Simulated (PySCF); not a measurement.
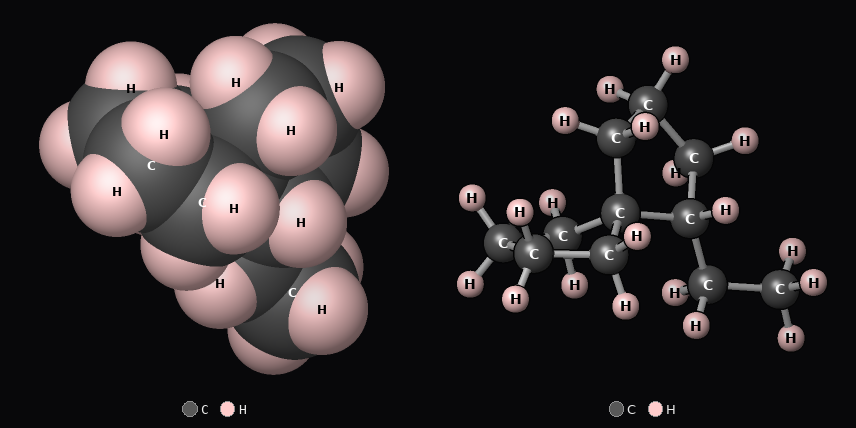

Two views of one molecule.

What is the molecular formula?

Answer. C₁₁H₂₀, 31 atoms: 11 carbon and 20 hydrogen.

Describe its rings.

Answer. Independent rings (smallest set): 2 of 5 members.

The parts below concern this one geometry. Atoms keep their numbers from picture to picture. The geometry was computed by an optimisation with PBE0-D3(BJ)/def2-SVP. No frequency run is at hand to confirm it as a minimum.

## Levels of theory compared

No frequency run is at hand to confirm it as a minimum. Program: PySCF 2.14.0.

At this fixed geometry, give HOMO energy (eV), dipole (D) at these levels: B3LYP/def2-SVPD; B3LYP/pcJ-1; HF/pcSseg-1; PBE0/pcSseg-1.

```tsv
level	HOMO energy (eV)	dipole (D)
B3LYP/def2-SVPD	−8.11	0.02
B3LYP/pcJ-1	−8.10	0.02
HF/pcSseg-1	−11.46	0.04
PBE0/pcSseg-1	−8.32	0.04
```

## NMR shielding

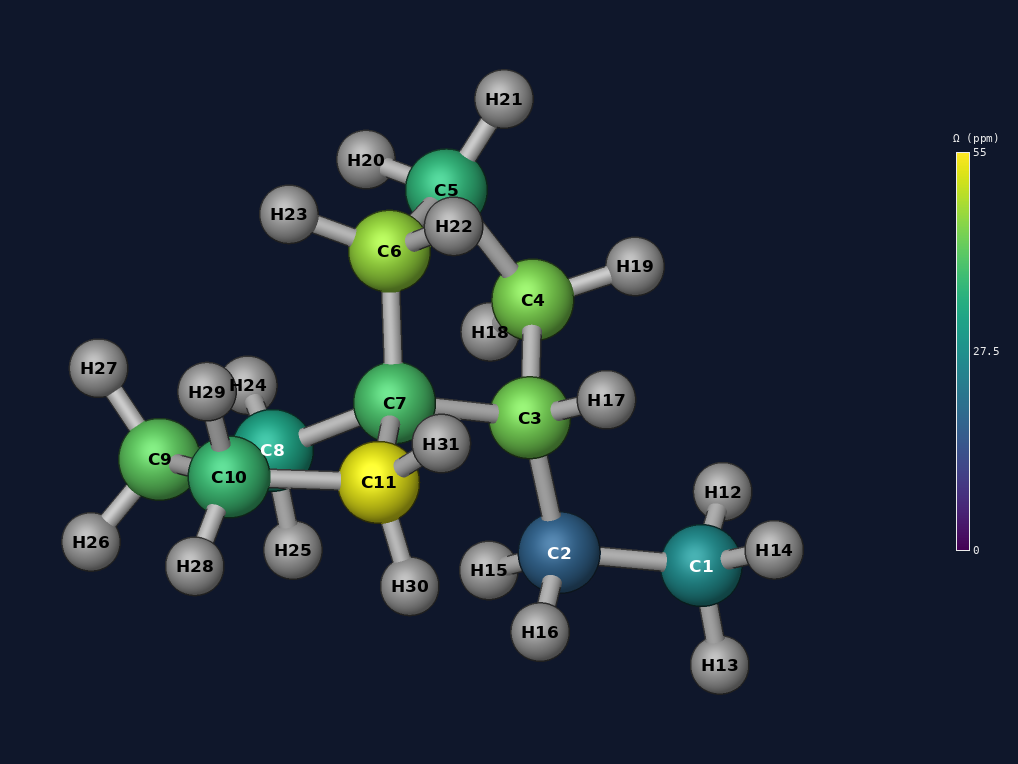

The C atoms are coloured by the span of their shielding tensor. No frequency run is at hand to confirm it as a minimum. Level of theory: GIAO HF/pcSseg-1 NMR shielding, non-relativistic, gas phase (PySCF 2.14.0). Principal shieldings σ11 ≤ σ22 ≤ σ33, span Ω = σ33 − σ11, skew κ = 3(σiso − σ22)/Ω.

Which C atom has the most anisotropic shielding?

Answer. C11, with a span of 53 ppm.

Give the shielding tensors of the C atoms.

| atom | σ11 | σ22 | σ33 | σiso | Ω | κ |
| --- | --- | --- | --- | --- | --- | --- |
| C1 | 164.1 | 172.8 | 190.5 | 175.8 | 26.4 | 0.34 |
| C2 | 160.2 | 168.1 | 177.7 | 168.7 | 17.5 | 0.10 |
| C3 | 130.0 | 146.0 | 173.4 | 149.8 | 43.4 | 0.26 |
| C4 | 138.6 | 166.9 | 182.7 | 162.7 | 44.2 | −0.28 |
| C5 | 149.4 | 180.2 | 185.5 | 171.7 | 36.1 | −0.70 |
| C6 | 134.9 | 153.9 | 181.5 | 156.7 | 46.6 | 0.18 |
| C7 | 130.2 | 138.8 | 169.6 | 146.2 | 39.5 | 0.56 |
| C8 | 148.1 | 167.6 | 180.3 | 165.3 | 32.2 | −0.21 |
| C9 | 144.7 | 179.8 | 186.4 | 170.3 | 41.7 | −0.69 |
| C10 | 146.1 | 179.8 | 183.9 | 169.9 | 37.8 | −0.78 |
| C11 | 128.6 | 160.9 | 181.4 | 157.0 | 52.8 | −0.22 |

Shieldings and span in ppm.

## Charges

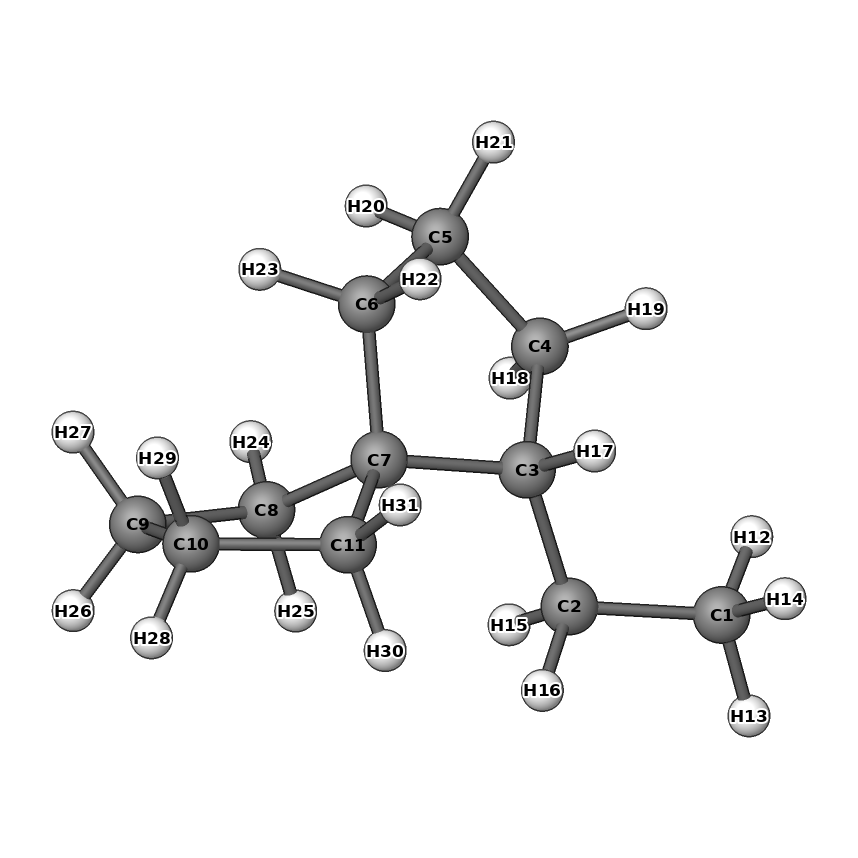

The questions are on Hirshfeld charges. No frequency run is at hand to confirm it as a minimum. Properties computed with PBE0/pcSseg-1, gas phase (PySCF 2.14.0).

Give the Hirshfeld charges atom by atom.

```json
{"atom": "C1", "value (e)": "−0.11"}
{"atom": "C2", "value (e)": "−0.07"}
{"atom": "C3", "value (e)": "−0.02"}
{"atom": "C4", "value (e)": "−0.07"}
{"atom": "C5", "value (e)": "−0.07"}
{"atom": "C6", "value (e)": "−0.07"}
{"atom": "C7", "value (e)": "0.02"}
{"atom": "C8", "value (e)": "−0.07"}
{"atom": "C9", "value (e)": "−0.07"}
{"atom": "C10", "value (e)": "−0.07"}
{"atom": "C11", "value (e)": "−0.07"}
{"atom": "H12", "value (e)": "0.04"}
{"atom": "H13", "value (e)": "0.04"}
{"atom": "H14", "value (e)": "0.04"}
{"atom": "H15", "value (e)": "0.03"}
{"atom": "H16", "value (e)": "0.03"}
{"atom": "H17", "value (e)": "0.03"}
{"atom": "H18", "value (e)": "0.03"}
{"atom": "H19", "value (e)": "0.03"}
{"atom": "H20", "value (e)": "0.03"}
{"atom": "H21", "value (e)": "0.04"}
{"atom": "H22", "value (e)": "0.03"}
{"atom": "H23", "value (e)": "0.04"}
{"atom": "H24", "value (e)": "0.03"}
{"atom": "H25", "value (e)": "0.03"}
{"atom": "H26", "value (e)": "0.04"}
{"atom": "H27", "value (e)": "0.03"}
{"atom": "H28", "value (e)": "0.04"}
{"atom": "H29", "value (e)": "0.03"}
{"atom": "H30", "value (e)": "0.03"}
{"atom": "H31", "value (e)": "0.03"}
```

Wall times with 31 atoms in the input: HF/pcSseg-1 NMR shielding, 18 s; PBE0/pcSseg-1 NMR shielding, 41 s; TDDFT B3LYP/def2-SVPD, 84 s; PBE0-D3(BJ)/def2-SVP geometry optimisation, 2 min; B3LYP/pcJ-1 indirect spin-spin coupling, 2.5 min. They ran on 2 threads of Intel Xeon 6975P-C. This isn't a like-for-like benchmark. The hosts were shared, so the times are rough.
